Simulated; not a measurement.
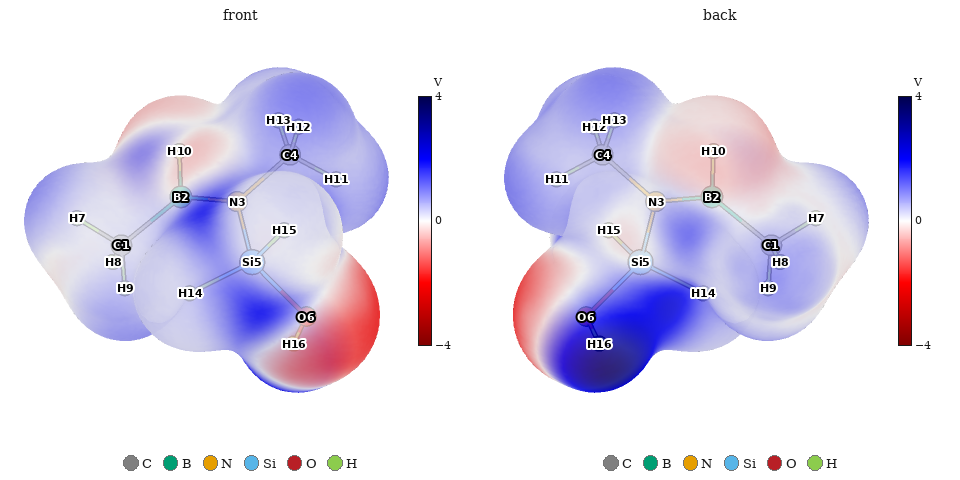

*C2H10BNOSi. The electrostatic potential painted on the density surface at 0.004 e/bohr³, seen from the front and from behind; the colour scale runs from red (negative) to blue (positive).*

All numbers below come from RKS PBE0-D4/def2-SVP.

The calculation's input:

```
crystal:
  periodic: [false, false, false]
  atoms:
    - { symbol: C, position_ang: [-1.9019, -0.7304, -1.2586] }
    - { symbol: B, position_ang: [-0.9962, -0.2518, -0.0854] }
    - { symbol: "N", position_ang: [0.4921, -0.3343, -0.2754] }
    - { symbol: C, position_ang: [1.1732, -1.2135, 0.7507] }
    - { symbol: Si, position_ang: [1.2093, 1.3156, -0.1051] }
    - { symbol: O, position_ang: [0.9326, 1.9348, 1.4991] }
    - { symbol: H, position_ang: [-1.7353, -1.7464, -1.5217] }
    - { symbol: H, position_ang: [-2.9699, -0.5456, -0.9668] }
    - { symbol: H, position_ang: [-1.7471, -0.0341, -2.1165] }
    - { symbol: H, position_ang: [-1.4567, 0.1273, 0.9601] }
    - { symbol: H, position_ang: [0.8731, -0.8684, 1.8094] }
    - { symbol: H, position_ang: [2.2197, -1.2842, 0.637] }
    - { symbol: H, position_ang: [0.646, -2.227, 0.6193] }
    - { symbol: H, position_ang: [0.5576, 2.2338, -1.0535] }
    - { symbol: H, position_ang: [2.6536, 1.264, -0.3379] }
    - { symbol: H, position_ang: [0.0272, 2.3376, 1.4896] }
basis:
  gaussian: { orbitals: def2-SVP }
hamiltonian:
  xc: pbe0
  dispersion: d4
relax:
  f_tol: 0.015
  max_steps: 40
output:
  orbitals: {}
```

Run with:

```sh
dft run input.yaml --threads 2 --pin off --max-ram 3072MiB --backend cpu --events-out ev --progress --plain --runs-dir out
```

The fields are those of the run's last geometry, not of the input's.

Where is the surface potential most negative and most positive?

The most negative region (about −1.6 V, or −37 kcal/mol for a unit charge) lies over O6, the most positive (about +3.3 V, or +76 kcal/mol for a unit charge) over H16. O6 is a likely acceptor of a hydrogen bond.

Time and hardware: the PBE0-D4/def2-SVP relaxation behind this (16 atoms in its input) needed 3.1 min on 2 threads of Intel Xeon Platinum 8259CL (Skylake/Cascade Lake), with a peak memory of 0.42 GiB. The host was shared, and the program was a development build.
